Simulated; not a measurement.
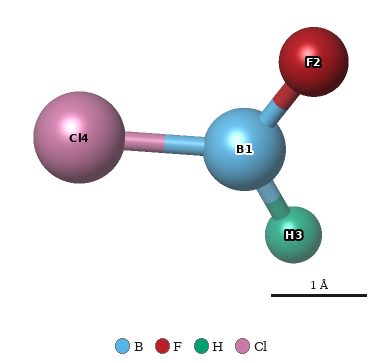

The starting structure (ball-and-stick view, seen at a tilt; atoms are numbered from 1 in the order of the input). Bond lengths as drawn: B–Cl 1.74 Å, B–F 1.31 Å and B–H 1.18 Å.

# Nudged elastic band of BHClF

System: BHClF.
Method: RKS CAM-B3LYP/def2-TZVP.

It belongs to a series of runs on one base structure; here: band between the two ends. Figures and captions count atoms from 1; the log counts them from 0 in places.

### What the program printed
```
Engine: dft, aarch64-unknown-linux-gnu
Functional definition: CAM-B3LYP
  parameter alpha = 0.19
  parameter beta = 0.46
  parameter omega = 0.33/bohr
  parameter ac = 0.81
  exchange = (1 - alpha - beta)*b88_x + beta*b88_x_sr(omega) + alpha*exact_x + beta*exact_x_lr(omega)
  correlation = (1 - ac)*vwn5_c + ac*lyp_c
632 factors; their error is unknown
171 factors; integrals over basis functions are off by at most 6.1e-6 eV
mean field evaluation 1: about -15934.5411 eV, gradient 2.9e1 eV
mean field evaluation 2: about -15933.9468 eV, gradient 3.8e1 eV
mean field evaluation 4: about -15935.7282 eV, gradient 8.9e-1 eV
mean field evaluation 8: about -15935.7644 eV, gradient 1.3e-1 eV
mean field evaluation 16: about -15935.7645 eV, gradient 4.2e-5 eV
mean field -15935.76445892 eV, -585.6285422162 hartree, gradient 4.2e-5 eV, S^2 0.000000; 0 other end points of the search recorded, 0 dependent functions left out
the calculation of the forces begins
reference -15935.76455887 eV, -585.6285458892 hartree; 16, 16 occupied and 89, 89 virtual orbitals, 632 factors
632 factors; their error is unknown
171 factors; integrals over basis functions are off by at most 1.7e-5 eV
mean field -15931.59231628 eV, -585.4752188020 hartree, gradient 1.7e-5 eV, S^2 0.000000; 0 other end points of the search recorded, 0 dependent functions left out
[... from here on the field's lines of each further geometry are left out, up to the last ...]
NEB iter   1: max|band force component| = 6.375e0 eV/Å  barrier→ = 6.3709 eV  barrier← = 2.1987 eV  Δτ_max = 0.1982 Å  (299 SCF iters)
NEB iter   2: max|band force component| = 2.702e0 eV/Å  barrier→ = 5.5121 eV  barrier← = 1.3400 eV  Δτ_max = 0.1995 Å  (319 SCF iters)
NEB iter   3: max|band force component| = 2.871e0 eV/Å  barrier→ = 5.5629 eV  barrier← = 1.3907 eV  Δτ_max = 0.1000 Å  (319 SCF iters)
NEB iter   4: max|band force component| = 2.183e0 eV/Å  barrier→ = 5.1211 eV  barrier← = 0.9489 eV  Δτ_max = 0.0997 Å  (307 SCF iters)
NEB iter   5: max|band force component| = 1.702e0 eV/Å  barrier→ = 4.9406 eV  barrier← = 0.7684 eV  Δτ_max = 0.0986 Å  (297 SCF iters)
NEB iter   6: max|band force component| = 9.822e-1 eV/Å  barrier→ = 4.9227 eV  barrier← = 0.7506 eV  Δτ_max = 0.1011 Å  (296 SCF iters)
NEB iter   7: max|band force component| = 5.787e-1 eV/Å  barrier→ = 4.8502 eV  barrier← = 0.6781 eV  Δτ_max = 0.1248 Å  (281 SCF iters)
NEB iter   8: max|band force component| = 1.054e0 eV/Å  barrier→ = 4.9079 eV  barrier← = 0.7358 eV  Δτ_max = 0.0629 Å  (296 SCF iters)
NEB iter   9: max|band force component| = 7.401e-1 eV/Å  barrier→ = 4.8813 eV  barrier← = 0.7091 eV  Δτ_max = 0.0656 Å  (287 SCF iters)
NEB iter  10: max|band force component| = 6.465e-1 eV/Å  barrier→ = 4.8421 eV  barrier← = 0.6700 eV  Δτ_max = 0.0342 Å  (283 SCF iters)
NEB iter  11: max|band force component| = 5.561e-1 eV/Å  barrier→ = 4.8274 eV  barrier← = 0.6553 eV  CI = image 4  Δτ_max = 0.0490 Å  (271 SCF iters)
NEB iter  12: max|band force component| = 2.414e-1 eV/Å  barrier→ = 4.8516 eV  barrier← = 0.6795 eV  CI = image 4  Δτ_max = 0.0218 Å  (282 SCF iters)
the calculation of the forces begins
reference -15931.57632077 eV, -585.4746309779 hartree; 16, 16 occupied and 89, 89 virtual orbitals, 632 factors
632 factors; their error is unknown
171 factors; integrals over basis functions are off by at most 1.0e-5 eV
mean field evaluation 1152: about -15930.9151 eV, gradient 1.0e-3 eV
mean field -15930.91512019 eV, -585.4503323049 hartree, gradient 5.1e-5 eV, S^2 0.000000; 1 other end points of the search recorded, 0 dependent functions left out
the calculation of the forces begins
reference -15930.91521980 eV, -585.4503359655 hartree; 16, 16 occupied and 89, 89 virtual orbitals, 632 factors
NEB iter  13: max|band force component| = 2.269e-2 eV/Å  barrier→ = 4.8493 eV  barrier← = 0.6772 eV  CI = image 4  Δτ_max = 0.0000 Å  (539 SCF iters)
```

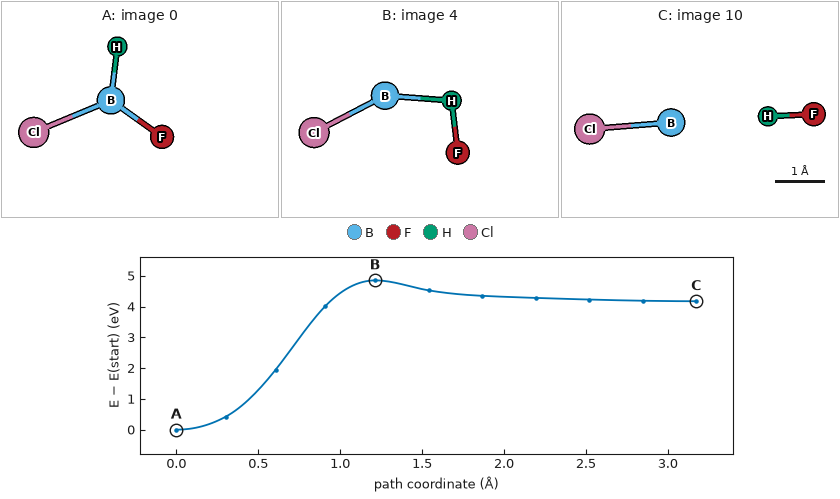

Images of the last band (counted from 0; ball-and-stick, seen at a tilt) above the energy along the path; the line is a cubic interpolation that uses the forces. The highest image is number 4, 4.849 eV above the start and 0.677 eV above the end (the climbing image); the end lies 4.172 eV above the start. The path is 3.17 Å long. The band converged in 13 iterations.

```
Total energy: -15930.91521980 eV, -585.4503359655 hartree
Atom 0 at     0.150418     0.000004    -0.546160 Å, force    -0.017375    -0.000000     0.006379 eV/Å
Atom 1 at     0.767589    -0.000002     1.286036 Å, force     0.003877    -0.000000     0.006724 eV/Å
Atom 2 at     1.262289    -0.000000     0.258141 Å, force     0.003327     0.000000    -0.006121 eV/Å
Atom 3 at    -1.524295    -0.000001    -0.619316 Å, force     0.010171     0.000000    -0.006982 eV/Å
Dipole moment:    -0.311174     0.000001    -0.345694 e Å
this run last wrote the band of iteration 13 to [file]
```

### The last band as extended XYZ (Å, eV, eV/Å)
```
4
Properties=species:S:1:pos:R:3:forces:R:3 image=0 energy=-15935.76446
B     0.2903    0.0000    0.1227   -0.0004   0.0000   0.0056
F     0.3261    0.0000    1.4332    0.0002   0.0000  -0.0077
H     1.2977    0.0000   -0.5013   -0.0022   0.0000   0.0012
Cl   -1.2580    0.0000   -0.6760    0.0024   0.0000   0.0009
4
Properties=species:S:1:pos:R:3:forces:R:3 image=1 energy=-15935.33653
B     0.2500    0.0000    0.0074    0.3733  -0.0003   1.6093
F     0.3979    0.0000    1.3237   -1.1659   0.0001   0.5860
H     1.3797    0.0000   -0.3014    0.0327   0.0001  -2.0687
Cl   -1.3716    0.0000   -0.6510    0.7599   0.0001  -0.1266
4
Properties=species:S:1:pos:R:3:forces:R:3 image=2 energy=-15933.81113
B     0.2146    0.0000   -0.1515    0.6730   0.0000   4.5585
F     0.5081    0.0000    1.2662   -2.8575   0.0000  -0.3456
H     1.3770    0.0000   -0.0890    1.2344   0.0000  -4.0166
Cl   -1.4436    0.0000   -0.6470    0.9501   0.0000  -0.1964
4
Properties=species:S:1:pos:R:3:forces:R:3 image=3 energy=-15931.74449
B     0.1851    0.0000   -0.3514    0.5780   0.0000   3.5150
F     0.6350    0.0000    1.2810   -2.2957   0.0000  -0.1334
H     1.3222    0.0000    0.0843    1.0971   0.0000  -3.2179
Cl   -1.4862    0.0000   -0.6351    0.6206   0.0000  -0.1636
4
Properties=species:S:1:pos:R:3:forces:R:3 image=4 energy=-15930.91512
B     0.1504    0.0000   -0.5462   -0.0174   0.0000   0.0064
F     0.7676    0.0000    1.2860    0.0039   0.0000   0.0067
H     1.2623    0.0000    0.2581    0.0033   0.0000  -0.0061
Cl   -1.5243    0.0000   -0.6193    0.0102   0.0000  -0.0070
4
Properties=species:S:1:pos:R:3:forces:R:3 image=5 energy=-15931.23940
B     0.0712    0.0000   -0.7558   -0.2243   0.0000  -0.6276
F     0.9208    0.0000    1.3310    0.4064   0.0000   0.1780
H     1.2654    0.0000    0.4184    0.0081   0.0000   0.4993
Cl   -1.6014    0.0000   -0.6149   -0.1902   0.0000  -0.0498
4
Properties=species:S:1:pos:R:3:forces:R:3 image=6 energy=-15931.41630
B    -0.0364    0.0000   -0.8680   -0.0966   0.0000  -0.0920
F     1.1247    0.0000    1.4433    0.1705   0.0000   0.1030
H     1.2786    0.0000    0.5090    0.0116   0.0000   0.0863
Cl   -1.7110    0.0000   -0.7056   -0.0854   0.0000  -0.0974
4
Properties=species:S:1:pos:R:3:forces:R:3 image=7 energy=-15931.48443
B    -0.1222    0.0000   -0.8185   -0.0528   0.0000   0.0287
F     1.3283    0.0000    1.5179    0.1183   0.0000   0.0449
H     1.2521    0.0000    0.5763   -0.0132   0.0000   0.0240
Cl   -1.8022    0.0000   -0.8971   -0.0523   0.0000  -0.0976
4
Properties=species:S:1:pos:R:3:forces:R:3 image=8 energy=-15931.53726
B    -0.2214    0.0000   -0.7067   -0.0455   0.0000   0.0506
F     1.5244    0.0000    1.5332    0.0867   0.0000   0.0004
H     1.2114    0.0000    0.6408   -0.0160   0.0000   0.0319
Cl   -1.8583    0.0000   -1.0886   -0.0252   0.0000  -0.0829
4
Properties=species:S:1:pos:R:3:forces:R:3 image=9 energy=-15931.57622
B    -0.3378    0.0000   -0.5700   -0.0326   0.0000   0.0383
F     1.6963    0.0000    1.5018    0.0472   0.0000  -0.0122
H     1.1607    0.0000    0.7224   -0.0119   0.0000   0.0229
Cl   -1.8632    0.0000   -1.2756   -0.0027   0.0000  -0.0490
4
Properties=species:S:1:pos:R:3:forces:R:3 image=10 energy=-15931.59232
B    -0.4658    0.0000   -0.4209    0.0101   0.0000   0.0109
F     1.8246    0.0000    1.4230    0.0082   0.0000   0.0016
H     1.0960    0.0000    0.8210   -0.0074   0.0000  -0.0012
Cl   -1.7988    0.0000   -1.4444   -0.0108   0.0000  -0.0113
```

This output came from the following input.

### The input
```yaml
crystal:
  periodic: [false, false, false]
  atoms:
    - { symbol: B, position_ang: [0.290272, 0.0, 0.122746] }
    - { symbol: F, position_ang: [0.326113, 0.0, 1.433187] }
    - { symbol: H, position_ang: [1.297651, 0.0, -0.50126] }
    - { symbol: Cl, position_ang: [-1.258036, 0.0, -0.675972] }
basis:
  gaussian: { orbitals: def2-TZVP }
hamiltonian:
  xc: cam_b3lyp
neb:
  order_check: false
  images: 9
  f_tol: 0.05
  max_iterations: 60
  final_atoms:
    - { symbol: B, position_ang: [-0.4657597, 2.056e-05, -0.42085362] }
    - { symbol: F, position_ang: [1.82459027, -7.12e-06, 1.42298542] }
    - { symbol: H, position_ang: [1.09596992, -8.04e-06, 0.82098919] }
    - { symbol: Cl, position_ang: [-1.79880049, -5.4e-06, -1.44441999] }
  initial_path:
    images:
      - { positions_ang: [[0.290272, 0.0, 0.122746], [0.326113, 0.0, 1.433187], [1.297651, 0.0, -0.50126], [-1.258036, 0.0, -0.675972]] }
      - { positions_ang: [[0.23218451, 0.0, 0.09825429], [0.43699126, 0.0, 1.39437918], [1.31577119, 0.0, -0.38777652], [-1.32894696, 0.0, -0.72615594]] }
      - { positions_ang: [[0.17409702, 0.0, 0.07376258], [0.54786951, 0.0, 1.35557136], [1.33389138, 0.0, -0.27429305], [-1.39985791, 0.0, -0.77633989]] }
      - { positions_ang: [[0.11600952, 0.0, 0.04927087], [0.65874777, 0.0, 1.31676354], [1.35201158, 0.0, -0.16080957], [-1.47076887, 0.0, -0.82652383]] }
      - { positions_ang: [[0.05792203, 0.0, 0.02477916], [0.76962603, 0.0, 1.27795572], [1.37013177, 0.0, -0.0473261], [-1.54167983, 0.0, -0.87670778]] }
      - { positions_ang: [[-0.00016546, 0.0, 0.00028745], [0.88050428, 0.0, 1.2391479], [1.38825196, 0.0, 0.06615738], [-1.61259078, 0.0, -0.92689172]] }
      - { positions_ang: [[-0.09328431, 4.11e-06, -0.08394077], [1.06932148, -1.42e-06, 1.2759154], [1.32979555, -1.61e-06, 0.21712374], [-1.64983273, -1.08e-06, -1.03039738]] }
      - { positions_ang: [[-0.18640315, 8.23e-06, -0.16816898], [1.25813868, -2.85e-06, 1.31268291], [1.27133914, -3.22e-06, 0.3680901], [-1.68707467, -2.16e-06, -1.13390303]] }
      - { positions_ang: [[-0.279522, 1.234e-05, -0.25239719], [1.44695588, -4.27e-06, 1.34945041], [1.21288273, -4.83e-06, 0.51905646], [-1.72431661, -3.24e-06, -1.23740868]] }
      - { positions_ang: [[-0.37264085, 1.645e-05, -0.33662541], [1.63577308, -5.7e-06, 1.38621792], [1.15442633, -6.44e-06, 0.67002282], [-1.76155855, -4.32e-06, -1.34091434]] }
      - { positions_ang: [[-0.4657597, 2.056e-05, -0.42085362], [1.82459027, -7.12e-06, 1.42298542], [1.09596992, -8.04e-06, 0.82098919], [-1.79880049, -5.4e-06, -1.44441999]] }
```

Command:
```bash
dft run input.yaml --threads 4 --pin off --max-ram 5120MiB --backend cpu --events-out ev --progress --plain --runs-dir out
```

### Results in brief

| quantity | value |
| --- | --- |
| outcome | converged |
| highest image above the start | 4.849 eV |
| highest image above the end | 0.677 eV |
| hardware | 4 threads of Arm Neoverse V1, 24 GiB of memory available, shared host |
| wall time | 79 s (CPU time 4.7 min) |
| peak memory | 0.18 GiB |

Whether the highest image is a saddle point, and of what order, was not checked.
